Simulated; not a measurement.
## C$_{2}$H$_{7}$NOSi: molecular dynamics (part 2 of 4)

The same run, continued: C$_{2}$H$_{7}$NOSi, SMILES C=C(O)N[SiH3]; RKS revPBE-D4/STO-3G. It belongs to a series of runs on one base structure; here: dynamics from the start.

Geometry of the input (Å):
```
C  -1.4789  0.7072  0.4039
C  -0.6245  -0.2802  0.7991
O  -0.9931  -1.1591  1.8702
N  0.6478  -0.6230  0.1797
Si 1.1625  0.2560  -1.2915
H  -2.4867  0.7765  0.8322
H  -1.1799  1.4677  -0.3276
H  -0.3165  -1.9354  1.7215
H  1.4047  -0.6679  0.9195
H  1.3195  1.6967  -1.0879
H  0.1682  0.0174  -2.3270
H  2.4537  -0.3112  -1.6582
```

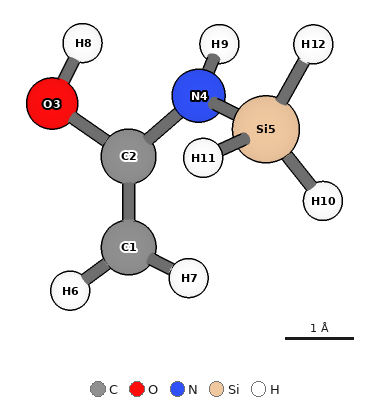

**Figure 1.** The geometry at step 133 of the log (ball-and-stick view, seen at a tilt; atoms are numbered from 1 in the order of the input).

What the program printed, continued:
```
md step    81: t =    40.50 fs  T =   202.4 K  F+E_penalty+E_count = -13434.16532741 eV  E_kin = 0.261591 eV  conserved = -13433.99455228 eV  (21 SCF iters, 3 dispersion substeps)
md step    82: t =    41.00 fs  T =   193.0 K  F+E_penalty+E_count = -13434.15134941 eV  E_kin = 0.249529 eV  conserved = -13433.99453714 eV  (21 SCF iters, 3 dispersion substeps)
md step    83: t =    41.50 fs  T =   194.5 K  F+E_penalty+E_count = -13434.15149815 eV  E_kin = 0.251370 eV  conserved = -13433.99472425 eV  (21 SCF iters, 3 dispersion substeps)
md step    84: t =    42.00 fs  T =   204.7 K  F+E_penalty+E_count = -13434.16302178 eV  E_kin = 0.264609 eV  conserved = -13433.99496242 eV  (21 SCF iters, 3 dispersion substeps)
md step    85: t =    42.50 fs  T =   221.0 K  F+E_penalty+E_count = -13434.18218183 eV  E_kin = 0.285662 eV  conserved = -13433.99516706 eV  (21 SCF iters, 3 dispersion substeps)
md step    86: t =    43.00 fs  T =   240.8 K  F+E_penalty+E_count = -13434.20561375 eV  E_kin = 0.311224 eV  conserved = -13433.99532722 eV  (21 SCF iters, 3 dispersion substeps)
md step    87: t =    43.50 fs  T =   261.9 K  F+E_penalty+E_count = -13434.23059400 eV  E_kin = 0.338570 eV  conserved = -13433.99546433 eV  (21 SCF iters, 3 dispersion substeps)
md step    88: t =    44.00 fs  T =   282.6 K  F+E_penalty+E_count = -13434.25476080 eV  E_kin = 0.365322 eV  conserved = -13433.99559769 eV  (21 SCF iters, 3 dispersion substeps)
md step    89: t =    44.50 fs  T =   301.1 K  F+E_penalty+E_count = -13434.27582696 eV  E_kin = 0.389171 eV  conserved = -13433.99572979 eV  (21 SCF iters, 3 dispersion substeps)
md step    90: t =    45.00 fs  T =   315.5 K  F+E_penalty+E_count = -13434.29152822 eV  E_kin = 0.407830 eV  conserved = -13433.99584892 eV  (21 SCF iters, 3 dispersion substeps)
md step    91: t =    45.50 fs  T =   324.3 K  F+E_penalty+E_count = -13434.29980210 eV  E_kin = 0.419204 eV  conserved = -13433.99593468 eV  (21 SCF iters, 3 dispersion substeps)
md step    92: t =    46.00 fs  T =   326.3 K  F+E_penalty+E_count = -13434.29911456 eV  E_kin = 0.421718 eV  conserved = -13433.99596244 eV  (21 SCF iters, 3 dispersion substeps)
md step    93: t =    46.50 fs  T =   320.9 K  F+E_penalty+E_count = -13434.28886972 eV  E_kin = 0.414733 eV  conserved = -13433.99590298 eV  (21 SCF iters, 3 dispersion substeps)
md step    94: t =    47.00 fs  T =   308.7 K  F+E_penalty+E_count = -13434.26989020 eV  E_kin = 0.399031 eV  conserved = -13433.99572684 eV  (21 SCF iters, 3 dispersion substeps)
md step    95: t =    47.50 fs  T =   291.9 K  F+E_penalty+E_count = -13434.24490942 eV  E_kin = 0.377312 eV  conserved = -13433.99541436 eV  (21 SCF iters, 3 dispersion substeps)
md step    96: t =    48.00 fs  T =   274.2 K  F+E_penalty+E_count = -13434.21883984 eV  E_kin = 0.354437 eV  conserved = -13433.99499290 eV  (21 SCF iters, 3 dispersion substeps)
md step    97: t =    48.50 fs  T =   260.6 K  F+E_penalty+E_count = -13434.19824860 eV  E_kin = 0.336869 eV  conserved = -13433.99458322 eV  (21 SCF iters, 3 dispersion substeps)
md step    98: t =    49.00 fs  T =   255.9 K  F+E_penalty+E_count = -13434.18942045 eV  E_kin = 0.330757 eV  conserved = -13433.99438794 eV  (21 SCF iters, 3 dispersion substeps)
md step    99: t =    49.50 fs  T =   262.2 K  F+E_penalty+E_count = -13434.19522939 eV  E_kin = 0.338895 eV  conserved = -13433.99458359 eV  (21 SCF iters, 3 dispersion substeps)
md step   100: t =    50.00 fs  T =   277.1 K  F+E_penalty+E_count = -13434.21251690 eV  E_kin = 0.358228 eV  conserved = -13433.99515931 eV  (21 SCF iters, 3 dispersion substeps)
md step   101: t =    50.50 fs  T =   294.0 K  F+E_penalty+E_count = -13434.23227988 eV  E_kin = 0.380041 eV  conserved = -13433.99587491 eV  (22 SCF iters, 3 dispersion substeps)
md step   102: t =    51.00 fs  T =   304.3 K  F+E_penalty+E_count = -13434.24325279 eV  E_kin = 0.393365 eV  conserved = -13433.99640594 eV  (22 SCF iters, 3 dispersion substeps)
md step   103: t =    51.50 fs  T =   301.5 K  F+E_penalty+E_count = -13434.23682729 eV  E_kin = 0.389708 eV  conserved = -13433.99653868 eV  (22 SCF iters, 3 dispersion substeps)
md step   104: t =    52.00 fs  T =   283.5 K  F+E_penalty+E_count = -13434.21044557 eV  E_kin = 0.366395 eV  conserved = -13433.99625245 eV  (22 SCF iters, 3 dispersion substeps)
md step   105: t =    52.50 fs  T =   253.1 K  F+E_penalty+E_count = -13434.16810561 eV  E_kin = 0.327170 eV  conserved = -13433.99567667 eV  (22 SCF iters, 3 dispersion substeps)
md step   106: t =    53.00 fs  T =   217.0 K  F+E_penalty+E_count = -13434.11849157 eV  E_kin = 0.280447 eV  conserved = -13433.99500129 eV  (22 SCF iters, 3 dispersion substeps)
md step   107: t =    53.50 fs  T =   182.9 K  F+E_penalty+E_count = -13434.07203286 eV  E_kin = 0.236462 eV  conserved = -13433.99440958 eV  (22 SCF iters, 3 dispersion substeps)
md step   108: t =    54.00 fs  T =   158.1 K  F+E_penalty+E_count = -13434.03798500 eV  E_kin = 0.204387 eV  conserved = -13433.99404082 eV  (21 SCF iters, 3 dispersion substeps)
md step   109: t =    54.50 fs  T =   147.0 K  F+E_penalty+E_count = -13434.02216100 eV  E_kin = 0.190067 eV  conserved = -13433.99397511 eV  (17 SCF iters, 3 dispersion substeps)
md step   110: t =    55.00 fs  T =   150.6 K  F+E_penalty+E_count = -13434.02560853 eV  E_kin = 0.194669 eV  conserved = -13433.99422470 eV  (22 SCF iters, 3 dispersion substeps)
md step   111: t =    55.50 fs  T =   165.9 K  F+E_penalty+E_count = -13434.04439895 eV  E_kin = 0.214451 eV  conserved = -13433.99472728 eV  (21 SCF iters, 3 dispersion substeps)
md step   112: t =    56.00 fs  T =   187.0 K  F+E_penalty+E_count = -13434.07062937 eV  E_kin = 0.241728 eV  conserved = -13433.99534605 eV  (22 SCF iters, 3 dispersion substeps)
md step   113: t =    56.50 fs  T =   206.6 K  F+E_penalty+E_count = -13434.09460452 eV  E_kin = 0.267012 eV  conserved = -13433.99588981 eV  (22 SCF iters, 3 dispersion substeps)
md step   114: t =    57.00 fs  T =   218.1 K  F+E_penalty+E_count = -13434.10785364 eV  E_kin = 0.281979 eV  conserved = -13433.99616437 eV  (22 SCF iters, 3 dispersion substeps)
md step   115: t =    57.50 fs  T =   218.5 K  F+E_penalty+E_count = -13434.10613602 eV  E_kin = 0.282405 eV  conserved = -13433.99605805 eV  (22 SCF iters, 3 dispersion substeps)
md step   116: t =    58.00 fs  T =   208.7 K  F+E_penalty+E_count = -13434.09108887 eV  E_kin = 0.269768 eV  conserved = -13433.99563030 eV  (22 SCF iters, 3 dispersion substeps)
md step   117: t =    58.50 fs  T =   193.7 K  F+E_penalty+E_count = -13434.06925997 eV  E_kin = 0.250317 eV  conserved = -13433.99511109 eV  (22 SCF iters, 3 dispersion substeps)
md step   118: t =    59.00 fs  T =   179.3 K  F+E_penalty+E_count = -13434.04862464 eV  E_kin = 0.231750 eV  conserved = -13433.99475676 eV  (22 SCF iters, 3 dispersion substeps)
md step   119: t =    59.50 fs  T =   169.8 K  F+E_penalty+E_count = -13434.03472367 eV  E_kin = 0.219541 eV  conserved = -13433.99466406 eV  (22 SCF iters, 3 dispersion substeps)
md step   120: t =    60.00 fs  T =   166.6 K  F+E_penalty+E_count = -13434.02912343 eV  E_kin = 0.215410 eV  conserved = -13433.99472992 eV  (22 SCF iters, 3 dispersion substeps)
md step   121: t =    60.50 fs  T =   169.1 K  F+E_penalty+E_count = -13434.03082476 eV  E_kin = 0.218577 eV  conserved = -13433.99479074 eV  (22 SCF iters, 3 dispersion substeps)
md step   122: t =    61.00 fs  T =   176.4 K  F+E_penalty+E_count = -13434.03865534 eV  E_kin = 0.227983 eV  conserved = -13433.99478003 eV  (22 SCF iters, 3 dispersion substeps)
md step   123: t =    61.50 fs  T =   188.3 K  F+E_penalty+E_count = -13434.05238450 eV  E_kin = 0.243388 eV  conserved = -13433.99474739 eV  (22 SCF iters, 3 dispersion substeps)
md step   124: t =    62.00 fs  T =   204.9 K  F+E_penalty+E_count = -13434.07212543 eV  E_kin = 0.264858 eV  conserved = -13433.99477963 eV  (22 SCF iters, 3 dispersion substeps)
md step   125: t =    62.50 fs  T =   225.6 K  F+E_penalty+E_count = -13434.09708118 eV  E_kin = 0.291581 eV  conserved = -13433.99492673 eV  (22 SCF iters, 3 dispersion substeps)
md step   126: t =    63.00 fs  T =   248.4 K  F+E_penalty+E_count = -13434.12475089 eV  E_kin = 0.321086 eV  conserved = -13433.99517934 eV  (22 SCF iters, 3 dispersion substeps)
md step   127: t =    63.50 fs  T =   270.2 K  F+E_penalty+E_count = -13434.15099974 eV  E_kin = 0.349287 eV  conserved = -13433.99548707 eV  (22 SCF iters, 3 dispersion substeps)
md step   128: t =    64.00 fs  T =   287.2 K  F+E_penalty+E_count = -13434.17079884 eV  E_kin = 0.371188 eV  conserved = -13433.99578320 eV  (21 SCF iters, 3 dispersion substeps)
md step   129: t =    64.50 fs  T =   295.5 K  F+E_penalty+E_count = -13434.17927156 eV  E_kin = 0.381911 eV  conserved = -13433.99600357 eV  (21 SCF iters, 3 dispersion substeps)
md step   130: t =    65.00 fs  T =   292.3 K  F+E_penalty+E_count = -13434.17275995 eV  E_kin = 0.377770 eV  conserved = -13433.99609013 eV  (22 SCF iters, 3 dispersion substeps)
md step   131: t =    65.50 fs  T =   276.4 K  F+E_penalty+E_count = -13434.14981268 eV  E_kin = 0.357268 eV  conserved = -13433.99598733 eV  (22 SCF iters, 3 dispersion substeps)
md step   132: t =    66.00 fs  T =   249.1 K  F+E_penalty+E_count = -13434.11211179 eV  E_kin = 0.322044 eV  conserved = -13433.99564640 eV  (22 SCF iters, 3 dispersion substeps)
md step   133: t =    66.50 fs  T =   214.8 K  F+E_penalty+E_count = -13434.06523669 eV  E_kin = 0.277625 eV  conserved = -13433.99505340 eV  (22 SCF iters, 3 dispersion substeps)
md step   134: t =    67.00 fs  T =   180.6 K  F+E_penalty+E_count = -13434.01875205 eV  E_kin = 0.233471 eV  conserved = -13433.99429737 eV  (22 SCF iters, 3 dispersion substeps)
md step   135: t =    67.50 fs  T =   155.8 K  F+E_penalty+E_count = -13433.98463843 eV  E_kin = 0.201365 eV  conserved = -13433.99362095 eV  (22 SCF iters, 3 dispersion substeps)
md step   136: t =    68.00 fs  T =   148.2 K  F+E_penalty+E_count = -13433.97343577 eV  E_kin = 0.191625 eV  conserved = -13433.99335489 eV  (22 SCF iters, 3 dispersion substeps)
md step   137: t =    68.50 fs  T =   161.1 K  F+E_penalty+E_count = -13433.98920403 eV  E_kin = 0.208252 eV  conserved = -13433.99371002 eV  (22 SCF iters, 3 dispersion substeps)
md step   138: t =    69.00 fs  T =   190.3 K  F+E_penalty+E_count = -13434.02640361 eV  E_kin = 0.245951 eV  conserved = -13433.99458183 eV  (22 SCF iters, 3 dispersion substeps)
md step   139: t =    69.50 fs  T =   225.6 K  F+E_penalty+E_count = -13434.07147415 eV  E_kin = 0.291626 eV  conserved = -13433.99558839 eV  (22 SCF iters, 3 dispersion substeps)
md step   140: t =    70.00 fs  T =   255.2 K  F+E_penalty+E_count = -13434.10858677 eV  E_kin = 0.329858 eV  conserved = -13433.99631221 eV  (22 SCF iters, 3 dispersion substeps)
md step   141: t =    70.50 fs  T =   270.1 K  F+E_penalty+E_count = -13434.12605864 eV  E_kin = 0.349111 eV  conserved = -13433.99652155 eV  (22 SCF iters, 3 dispersion substeps)
md step   142: t =    71.00 fs  T =   267.3 K  F+E_penalty+E_count = -13434.12013188 eV  E_kin = 0.345501 eV  conserved = -13433.99621285 eV  (22 SCF iters, 3 dispersion substeps)
md step   143: t =    71.50 fs  T =   250.0 K  F+E_penalty+E_count = -13434.09524719 eV  E_kin = 0.323199 eV  conserved = -13433.99553891 eV  (22 SCF iters, 3 dispersion substeps)
md step   144: t =    72.00 fs  T =   226.1 K  F+E_penalty+E_count = -13434.06176164 eV  E_kin = 0.292266 eV  conserved = -13433.99472235 eV  (22 SCF iters, 3 dispersion substeps)
md step   145: t =    72.50 fs  T =   205.2 K  F+E_penalty+E_count = -13434.03243384 eV  E_kin = 0.265223 eV  conserved = -13433.99399584 eV  (22 SCF iters, 3 dispersion substeps)
md step   146: t =    73.00 fs  T =   196.0 K  F+E_penalty+E_count = -13434.01868612 eV  E_kin = 0.253350 eV  conserved = -13433.99355922 eV  (22 SCF iters, 3 dispersion substeps)
md step   147: t =    73.50 fs  T =   203.9 K  F+E_penalty+E_count = -13434.02740106 eV  E_kin = 0.263510 eV  conserved = -13433.99353697 eV  (22 SCF iters, 3 dispersion substeps)
md step   148: t =    74.00 fs  T =   229.1 K  F+E_penalty+E_count = -13434.05893832 eV  E_kin = 0.296173 eV  conserved = -13433.99394225 eV  (22 SCF iters, 3 dispersion substeps)
md step   149: t =    74.50 fs  T =   267.1 K  F+E_penalty+E_count = -13434.10693941 eV  E_kin = 0.345194 eV  conserved = -13433.99465879 eV  (22 SCF iters, 3 dispersion substeps)
md step   150: t =    75.00 fs  T =   309.2 K  F+E_penalty+E_count = -13434.16017862 eV  E_kin = 0.399627 eV  conserved = -13433.99545794 eV  (22 SCF iters, 3 dispersion substeps)
md step   151: t =    75.50 fs  T =   346.0 K  F+E_penalty+E_count = -13434.20615873 eV  E_kin = 0.447235 eV  conserved = -13433.99605863 eV  (22 SCF iters, 3 dispersion substeps)
md step   152: t =    76.00 fs  T =   370.4 K  F+E_penalty+E_count = -13434.23544648 eV  E_kin = 0.478734 eV  conserved = -13433.99623872 eV  (22 SCF iters, 3 dispersion substeps)
md step   153: t =    76.50 fs  T =   379.9 K  F+E_penalty+E_count = -13434.24504557 eV  E_kin = 0.491065 eV  conserved = -13433.99595889 eV  (22 SCF iters, 3 dispersion substeps)
md step   154: t =    77.00 fs  T =   377.5 K  F+E_penalty+E_count = -13434.23893671 eV  E_kin = 0.487913 eV  conserved = -13433.99542369 eV  (22 SCF iters, 3 dispersion substeps)
md step   155: t =    77.50 fs  T =   368.8 K  F+E_penalty+E_count = -13434.22497032 eV  E_kin = 0.476727 eV  conserved = -13433.99497799 eV  (21 SCF iters, 3 dispersion substeps)
md step   156: t =    78.00 fs  T =   358.9 K  F+E_penalty+E_count = -13434.20975460 eV  E_kin = 0.463865 eV  conserved = -13433.99485453 eV  (21 SCF iters, 3 dispersion substeps)
md step   157: t =    78.50 fs  T =   349.1 K  F+E_penalty+E_count = -13434.19520625 eV  E_kin = 0.451305 eV  conserved = -13433.99499534 eV  (21 SCF iters, 3 dispersion substeps)
md step   158: t =    79.00 fs  T =   338.3 K  F+E_penalty+E_count = -13434.17932101 eV  E_kin = 0.437309 eV  conserved = -13433.99513545 eV  (21 SCF iters, 3 dispersion substeps)
md step   159: t =    79.50 fs  T =   324.9 K  F+E_penalty+E_count = -13434.15999460 eV  E_kin = 0.419991 eV  conserved = -13433.99505383 eV  (21 SCF iters, 3 dispersion substeps)
md step   160: t =    80.00 fs  T =   309.8 K  F+E_penalty+E_count = -13434.13834319 eV  E_kin = 0.400483 eV  conserved = -13433.99472807 eV  (21 SCF iters, 3 dispersion substeps)
md step   161: t =    80.50 fs  T =   296.6 K  F+E_penalty+E_count = -13434.11916337 eV  E_kin = 0.383439 eV  conserved = -13433.99430648 eV  (21 SCF iters, 3 dispersion substeps)
md step   162: t =    81.00 fs  T =   290.1 K  F+E_penalty+E_count = -13434.10880467 eV  E_kin = 0.375043 eV  conserved = -13433.99398550 eV  (21 SCF iters, 3 dispersion substeps)
md step   163: t =    81.50 fs  T =   294.1 K  F+E_penalty+E_count = -13434.11217206 eV  E_kin = 0.380102 eV  conserved = -13433.99391225 eV  (21 SCF iters, 3 dispersion substeps)
md step   164: t =    82.00 fs  T =   309.2 K  F+E_penalty+E_count = -13434.13037396 eV  E_kin = 0.399726 eV  conserved = -13433.99414495 eV  (21 SCF iters, 3 dispersion substeps)
md step   165: t =    82.50 fs  T =   332.9 K  F+E_penalty+E_count = -13434.15974606 eV  E_kin = 0.430338 eV  conserved = -13433.99464722 eV  (21 SCF iters, 3 dispersion substeps)
md step   166: t =    83.00 fs  T =   359.1 K  F+E_penalty+E_count = -13434.19238684 eV  E_kin = 0.464178 eV  conserved = -13433.99529996 eV  (21 SCF iters, 3 dispersion substeps)
md step   167: t =    83.50 fs  T =   379.9 K  F+E_penalty+E_count = -13434.21800597 eV  E_kin = 0.491111 eV  conserved = -13433.99593386 eV  (21 SCF iters, 3 dispersion substeps)
md step   168: t =    84.00 fs  T =   387.8 K  F+E_penalty+E_count = -13434.22663240 eV  E_kin = 0.501298 eV  conserved = -13433.99635941 eV  (21 SCF iters, 3 dispersion substeps)
md step   169: t =    84.50 fs  T =   377.7 K  F+E_penalty+E_count = -13434.21162657 eV  E_kin = 0.488189 eV  conserved = -13433.99640802 eV  (21 SCF iters, 3 dispersion substeps)
md step   170: t =    85.00 fs  T =   349.0 K  F+E_penalty+E_count = -13434.17235239 eV  E_kin = 0.451164 eV  conserved = -13433.99597359 eV  (21 SCF iters, 3 dispersion substeps)
md step   171: t =    85.50 fs  T =   307.2 K  F+E_penalty+E_count = -13434.11577597 eV  E_kin = 0.397101 eV  conserved = -13433.99507895 eV  (21 SCF iters, 3 dispersion substeps)
md step   172: t =    86.00 fs  T =   262.9 K  F+E_penalty+E_count = -13434.05597351 eV  E_kin = 0.339829 eV  conserved = -13433.99394358 eV  (21 SCF iters, 3 dispersion substeps)
md step   173: t =    86.50 fs  T =   229.4 K  F+E_penalty+E_count = -13434.01056381 eV  E_kin = 0.296580 eV  conserved = -13433.99298642 eV  (21 SCF iters, 3 dispersion substeps)
md step   174: t =    87.00 fs  T =   217.9 K  F+E_penalty+E_count = -13433.99424038 eV  E_kin = 0.281685 eV  conserved = -13433.99265629 eV  (21 SCF iters, 3 dispersion substeps)
md step   175: t =    87.50 fs  T =   232.2 K  F+E_penalty+E_count = -13434.01203358 eV  E_kin = 0.300102 eV  conserved = -13433.99314188 eV  (21 SCF iters, 3 dispersion substeps)
md step   176: t =    88.00 fs  T =   266.7 K  F+E_penalty+E_count = -13434.05650766 eV  E_kin = 0.344738 eV  conserved = -13433.99421375 eV  (21 SCF iters, 3 dispersion substeps)
md step   177: t =    88.50 fs  T =   309.2 K  F+E_penalty+E_count = -13434.11114157 eV  E_kin = 0.399634 eV  conserved = -13433.99537550 eV  (21 SCF iters, 3 dispersion substeps)
md step   178: t =    89.00 fs  T =   345.8 K  F+E_penalty+E_count = -13434.15773899 eV  E_kin = 0.447034 eV  conserved = -13433.99618321 eV  (21 SCF iters, 3 dispersion substeps)
md step   179: t =    89.50 fs  T =   366.7 K  F+E_penalty+E_count = -13434.18328249 eV  E_kin = 0.474055 eV  conserved = -13433.99644075 eV  (21 SCF iters, 3 dispersion substeps)
md step   180: t =    90.00 fs  T =   368.3 K  F+E_penalty+E_count = -13434.18321243 eV  E_kin = 0.476008 eV  conserved = -13433.99618624 eV  (21 SCF iters, 3 dispersion substeps)
md step   181: t =    90.50 fs  T =   352.9 K  F+E_penalty+E_count = -13434.16108424 eV  E_kin = 0.456194 eV  conserved = -13433.99558631 eV  (21 SCF iters, 3 dispersion substeps)
md step   182: t =    91.00 fs  T =   327.7 K  F+E_penalty+E_count = -13434.12608492 eV  E_kin = 0.423539 eV  conserved = -13433.99484401 eV  (21 SCF iters, 3 dispersion substeps)
md step   183: t =    91.50 fs  T =   301.3 K  F+E_penalty+E_count = -13434.08979325 eV  E_kin = 0.389402 eV  conserved = -13433.99416119 eV  (21 SCF iters, 3 dispersion substeps)
md step   184: t =    92.00 fs  T =   281.9 K  F+E_penalty+E_count = -13434.06294475 eV  E_kin = 0.364374 eV  conserved = -13433.99370306 eV  (21 SCF iters, 3 dispersion substeps)
```

Timing: the revPBE-D4/STO-3G dynamics run behind this (12 atoms in its input) needed 11 min on one thread of Arm Neoverse V1, with a peak memory of 0.083 GiB. Launch command: `dft run input.yaml --threads 1 --pin off --max-ram 2048MiB --backend cpu --events-out ev --progress --plain --runs-dir out`. The host was shared with other jobs. The program was a development build.
